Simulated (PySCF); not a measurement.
**C3H5F3O: NMR shielding calculation**

System: C3H5F3O, SMILES COCC(F)(F)F.
Method: GIAO wB97X-D/pcSseg-1 NMR shielding, non-relativistic, IEF-PCM chloroform (PySCF 2.14.0).

The geometry comes from this level: PBE0-D3(BJ)/def2-SVP. Figures and captions count atoms from 1; the log counts them from 0 in places.

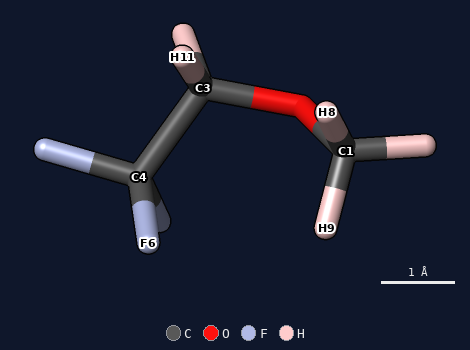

Figure 1. The structure (stick view, seen at a tilt; atoms are numbered from 1 in the order of the input). Bond lengths as drawn: C–C 1.52 Å, C–F 1.33 to 1.34 Å, C–H 1.10 to 1.11 Å and C–O 1.38 to 1.40 Å.

Input:
```
{"job": {"xc": "wB97X-D", "basis": "pcSseg-1", "solvent": "chloroform", "kind": "nmr", "pop": true}, "charge": 0, "multiplicity": 1}
C      1.635969    -0.435362     0.188904
O      0.861352     0.304074    -0.718036
C     -0.320842     0.824435    -0.225621
C     -1.450904    -0.186343    -0.131618
F     -1.650131    -0.817623    -1.284578
F     -1.217386    -1.119558     0.801699
F     -2.584621     0.438685     0.201922
H      1.773284     0.109819     1.142517
H      1.199021    -1.423052     0.415204
H      2.620074    -0.583432    -0.275105
H     -0.205768     1.278815     0.778424
H     -0.658847     1.608856    -0.919739
```

The first line tells a small driver script what to run in PySCF; the rest is the geometry in Å.

Run as:
```bash
OMP_NUM_THREADS=1 python <driver script> task.json out
```

Output:
```
coarse grid: 10704 points
cycle   1  E = -491.6260784776  dE =  1.186e+00  |g| = 1.061e+00  |ddm| = 2.829e+00
cycle   2  E = -491.5897974864  dE =  3.628e-02  |g| = 1.242e+00  |ddm| = 1.066e+00
cycle   3  E = -491.8205657463  dE = -2.308e-01  |g| = 4.940e-02  |ddm| = 5.568e-01
cycle   4  E = -491.8209654736  dE = -3.997e-04  |g| = 2.146e-02  |ddm| = 4.016e-02
cycle   5  E = -491.8210444669  dE = -7.899e-05  |g| = 7.676e-03  |ddm| = 1.757e-02
cycle   6  E = -491.8210539792  dE = -9.512e-06  |g| = 2.102e-03  |ddm| = 5.163e-03
final grid: 106504 points
cycle   7  E = -491.8923310000  dE = -1.775e-04  |g| = 6.247e-03  |ddm| = 3.478e-02
cycle   8  E = -491.8923334079  dE = -2.408e-06  |g| = 5.651e-03  |ddm| = 7.027e-03
cycle   9  E = -491.8923374115  dE = -4.004e-06  |g| = 6.447e-04  |ddm| = 2.506e-03
cycle  10  E = -491.8923374987  dE = -8.717e-08  |g| = 2.888e-04  |ddm| = 8.312e-04
cycle  11  E = -491.8923375163  dE = -1.757e-08  |g| = 4.782e-05  |ddm| = 2.848e-04
cycle  12  E = -491.8923375170  dE = -6.855e-10  |g| = 2.945e-05  |ddm| = 8.189e-05
```

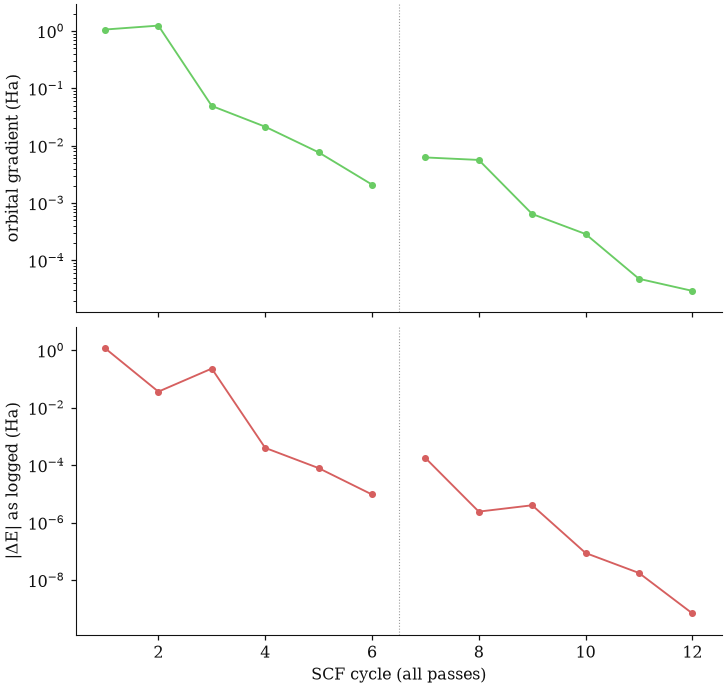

Figure 2. Convergence of the self-consistent field: orbital gradient and size of the energy change against the SCF cycle. The dotted line marks the change from a coarse to the final integration grid. The first 6 cycles use a coarse grid, the final grid takes over at cycle 7, and the field converges after 12 cycles in all.

```
converged SCF energy = -491.8923375170

GIAO shielding tensors (ppm)
atom      isotropic    diamagn.    paramagn.     s11        s22        s33       span
  0 C      123.960     245.601    -121.641     89.830    101.346    180.705     90.874
  1 O      337.010     395.533     -58.522    318.491    329.351    363.188     44.697
  2 C      112.860     246.558    -133.698     89.429     99.489    149.662     60.232
  3 C       54.179     244.556    -190.377     48.304     55.324     58.910     10.606
  4 F      273.496     473.756    -200.261    187.441    284.713    348.334    160.893
  5 F      261.495     476.340    -214.845    181.492    262.870    340.122    158.629
  6 F      269.673     471.301    -201.628    186.060    274.019    348.940    162.880
  7 H       28.258      29.340      -1.081     25.012     25.853     33.910      8.897
  8 H       27.613      30.114      -2.501     23.095     26.959     32.785      9.690
  9 H       27.619      28.174      -0.555     23.699     25.109     34.049     10.350
 10 H       27.924      29.772      -1.848     24.095     28.329     31.348      7.252
 11 H       27.396      28.073      -0.677     23.008     27.447     31.733      8.725
```

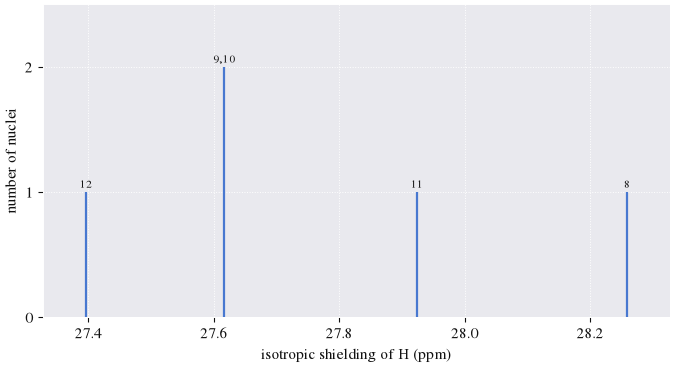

Figure 3. Isotropic shieldings of the hydrogen nuclei in this fixed geometry, labelled by atom number; shielding grows to the right, so chemical shift grows to the left. The least shielded is H12 (27.4 ppm), the most shielded H8 (28.3 ppm).

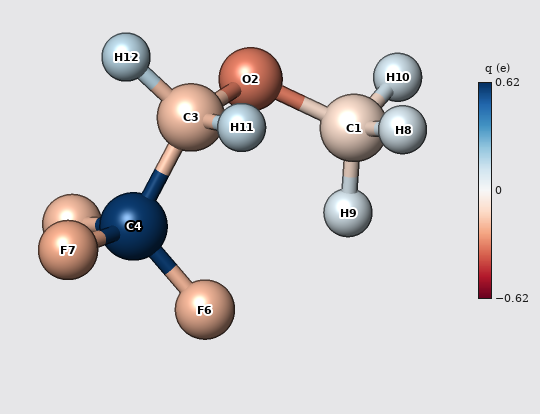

Figure 4. ESP-fitted charges, as the colour of each atom (ball-and-stick view, seen at a tilt; atoms are numbered from 1 in the order of the input). By element: C −0.18 to +0.59, O −0.32, F −0.22 to −0.19 and H +0.09 to +0.16 e.

Summary:

```json
{"quantity": "outcome", "value": "converged"}
{"quantity": "total energy", "value": "−491.892338 hartree"}
{"quantity": "HOMO", "value": "−9.91 eV"}
{"quantity": "LUMO", "value": "3.58 eV"}
{"quantity": "dipole moment", "value": "2.38 D"}
{"quantity": "isotropic shielding, C", "value": "54.2 to 124.0 ppm"}
{"quantity": "isotropic shielding, O", "value": "337.0 ppm"}
{"quantity": "isotropic shielding, F", "value": "261.5 to 273.5 ppm"}
{"quantity": "isotropic shielding, H", "value": "27.4 to 28.3 ppm"}
{"quantity": "hardware", "value": "1 CPU thread, shared host"}
{"quantity": "wall time", "value": "18 s"}
{"quantity": "peak memory", "value": "0.82 GiB"}
```

Hardware used: one thread of Arm Neoverse V2. The machine was shared with other jobs.
